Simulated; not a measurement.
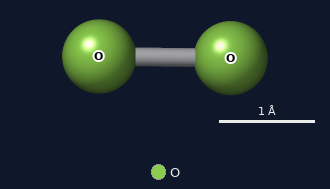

Fig. 1: The structure as given in the input (ball-and-stick view, seen at a tilt). Bond lengths as drawn: O–O 1.39 Å.

# Geometry relaxation of O₂ (charge +1)

The run: geometry relaxation of O₂, charge +1, multiplicity 4. Method and program: UKS PBE0-D4/def2-TZVPP.

The input
```yaml
crystal:
  periodic: [false, false, false]
  atoms:
    - { symbol: O, position_ang: [0.0, 0.0, -0.08833505] }
    - { symbol: O, position_ang: [0.0, 0.0, 1.29815505] }
magnetization:
  spin_polarized: true
  initial_magnetization: 3
total_charge: 1
basis:
  gaussian: { orbitals: def2-TZVPP }
hamiltonian:
  xc: pbe0
  dispersion: d4
relax:
  f_tol: 0.002
  max_steps: 150
```

Launched with:
```bash
dft run input.yaml --threads 1 --pin off --max-ram 2560MiB --backend cpu --events-out ev --progress --plain --runs-dir out
```

What the program printed
```
The last accepted step is kept in [file] (removed where the run ends without a failure and the disk answers)
Engine: dft, x86_64-unknown-linux-gnu
Functional definition: PBE0
  parameter a = 0.25
  parameter kappa = 0.804
  parameter beta = 0.06672455060314922
  exchange = (1 - a)*pbe_x(kappa = kappa, mu = beta*pi^2/3) + a*exact_x
  correlation = pbe_c(beta = beta)
302 factors; their error is unknown
mean field evaluation 1: about -4071.0340 eV, gradient 1.9e1 eV
mean field evaluation 2: about -4071.7465 eV, gradient 9.1e0 eV
mean field evaluation 4: about -4071.9803 eV, gradient 2.3e-1 eV
mean field evaluation 8: about -4071.9922 eV, gradient 6.1e-4 eV
mean field -4071.99215817 eV, -149.6429517172 hartree, gradient 5.5e-6 eV, S^2 3.760445; 0 other end points of the search recorded, 0 dependent functions left out
the calculation of the forces begins
reference -4071.99216745 eV, -149.6429520582 hartree; 9, 6 occupied and 53, 56 virtual orbitals, 302 factors
relax step   1: F+E_penalty+E_count = -4071.99613429 eV  Δ(F+E_penalty+E_count) = +0.000e0 eV  max|allowed force component| = 1.642e0 eV/Å  Δτ_max = 0.0000 Å  (30 SCF iters, accepted)
these checks for a lower state are left out or cut short: starts, cluster_reference, orbital_swaps, neighbouring_geometries, increment
302 factors; their error is unknown
mean field evaluation 16: about -4072.0017 eV, gradient 1.5e0 eV
mean field -4072.02198358 eV, -149.6440477808 hartree, gradient 2.2e-5 eV, S^2 3.760410; 0 other end points of the search recorded, 0 dependent functions left out
the calculation of the forces begins
reference -4072.02199286 eV, -149.6440481221 hartree; 9, 6 occupied and 53, 56 virtual orbitals, 302 factors
relax step   2: F+E_penalty+E_count = -4072.02596013 eV  Δ(F+E_penalty+E_count) = -2.983e-2 eV  max|allowed force component| = 6.671e-1 eV/Å  Δτ_max = 0.0128 Å  (31 SCF iters, accepted)
these checks for a lower state are left out or cut short: starts, cluster_reference, orbital_swaps, neighbouring_geometries, increment
302 factors; their error is unknown
mean field -4072.02716548 eV, -149.6442382122 hartree, gradient 2.2e-5 eV, S^2 3.760377; 0 other end points of the search recorded, 0 dependent functions left out
the calculation of the forces begins
reference -4072.02717477 eV, -149.6442385537 hartree; 9, 6 occupied and 53, 56 virtual orbitals, 302 factors
relax step   3: F+E_penalty+E_count = -4072.03114235 eV  Δ(F+E_penalty+E_count) = -5.182e-3 eV  max|allowed force component| = 6.546e-2 eV/Å  Δτ_max = 0.0084 Å  (30 SCF iters, accepted)
these checks for a lower state are left out or cut short: starts, cluster_reference, orbital_swaps, neighbouring_geometries, increment
302 factors; their error is unknown
mean field evaluation 32: about -4072.0147 eV, gradient 2.0e-1 eV
mean field -4072.02721146 eV, -149.6442399019 hartree, gradient 2.3e-5 eV, S^2 3.760381; 0 other end points of the search recorded, 0 dependent functions left out
the calculation of the forces begins
reference -4072.02722075 eV, -149.6442402434 hartree; 9, 6 occupied and 53, 56 virtual orbitals, 302 factors
relax step   4: F+E_penalty+E_count = -4072.03118829 eV  Δ(F+E_penalty+E_count) = -4.595e-5 eV  max|allowed force component| = 9.969e-3 eV/Å  Δτ_max = 0.0008 Å  (31 SCF iters, accepted)
these checks for a lower state are left out or cut short: starts, cluster_reference, orbital_swaps, neighbouring_geometries, increment
302 factors; their error is unknown
mean field -4072.02721255 eV, -149.6442399421 hartree, gradient 2.2e-5 eV, S^2 3.760380; 0 other end points of the search recorded, 0 dependent functions left out
the calculation of the forces begins
reference -4072.02722184 eV, -149.6442402836 hartree; 9, 6 occupied and 53, 56 virtual orbitals, 302 factors
relax step   5: F+E_penalty+E_count = -4072.03118939 eV  Δ(F+E_penalty+E_count) = -1.098e-6 eV  max|allowed force component| = 2.178e-5 eV/Å  Δτ_max = 0.0001 Å  (32 SCF iters, accepted)
302 factors; their error is unknown
mean field evaluation 64: about -4072.0272 eV, gradient 1.5e-4 eV
```

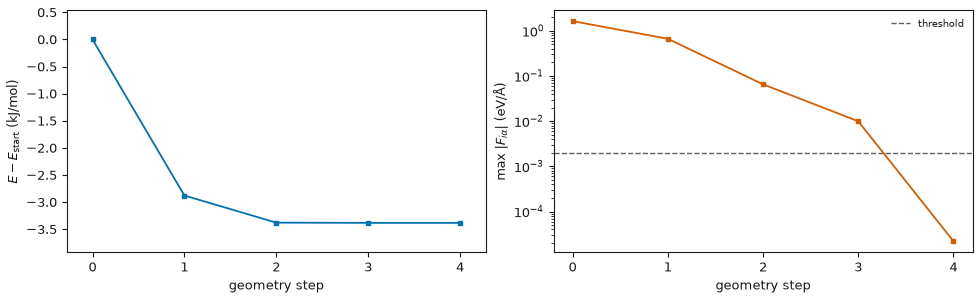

Fig. 2: Progress of the relaxation, step by step (the first geometry is step 0 here and step 1 in the log).

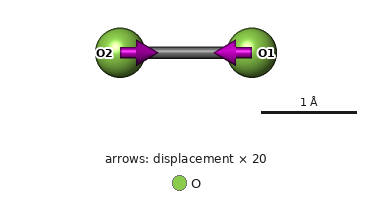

Fig. 3: The starting structure with the displacements as pink arrows, magnified 20 times (ball-and-stick view, seen on its broad side). The two geometries are laid on each other by the best rigid fit. After 4 geometry steps the energy has fallen by 3.38 kJ/mol. The largest force component goes from 1.6 to under 0.0001 eV/Å. The largest moves after the best rigid fit, 0.020 Å, are those of O1 and O2. Distances before and after: O1–O2 1.386 → 1.346 Å. (Atoms are counted from 1 in the order of the input.)

```
mean field -4072.02721255 eV, -149.6442399421 hartree, gradient 2.2e-5 eV, S^2 3.760380; 1 other end points of the search recorded, 0 dependent functions left out
the calculation of the forces begins
reference -4072.02722184 eV, -149.6442402836 hartree; 9, 6 occupied and 53, 56 virtual orbitals, 302 factors
Total energy: -4072.03119868 eV, -149.6443864297 hartree
Atom 0 at    -0.000000     0.000000    -0.067841 Å, force     0.000000     0.000000     0.000022 eV/Å
Atom 1 at     0.000000    -0.000000     1.277661 Å, force    -0.000000    -0.000000    -0.000022 eV/Å
Dipole moment:    -0.000000    -0.000000    -0.000000 e Å
```

Trajectory as extended XYZ (Å, eV, eV/Å), 5 frames, from step=1 to step=5
```
2
Properties=species:S:1:pos:R:3:forces:R:3 step=1 energy=-4071.99613
O     0.0000    0.0000   -0.0883    0.0000   0.0000   1.6418
O     0.0000    0.0000    1.2982    0.0000   0.0000  -1.6418
2
Properties=species:S:1:pos:R:3:forces:R:3 step=2 energy=-4072.02596
O     0.0000    0.0000   -0.0756    0.0000   0.0000   0.6671
O     0.0000    0.0000    1.2854    0.0000   0.0000  -0.6671
2
Properties=species:S:1:pos:R:3:forces:R:3 step=3 energy=-4072.03114
O     0.0000    0.0000   -0.0671    0.0000   0.0000  -0.0655
O     0.0000    0.0000    1.2769    0.0000   0.0000   0.0655
2
Properties=species:S:1:pos:R:3:forces:R:3 step=4 energy=-4072.03119
O     0.0000    0.0000   -0.0680    0.0000   0.0000   0.0100
O     0.0000    0.0000    1.2778    0.0000   0.0000  -0.0100
2
Properties=species:S:1:pos:R:3:forces:R:3 step=5 energy=-4072.03119
O     0.0000    0.0000   -0.0678    0.0000   0.0000   0.0000
O     0.0000    0.0000    1.2777    0.0000   0.0000   0.0000
```

Key numbers

| quantity | value |
| --- | --- |
| outcome | converged |
| total energy | −4072.0312 eV |
| mean-field energy | −4072.0272 eV |
| ⟨S²⟩ | 3.760 |
| SCF solution under orbital rotations | stable |
| largest force (length of the vector) at the end | under 0.001 eV/Å |
| hardware | 1 thread of Intel Xeon @ 2.50GHz (Skylake/Cascade Lake), 64 GiB of memory available, shared host |
| wall time | 5.7 s |
| peak memory | 0.11 GiB |
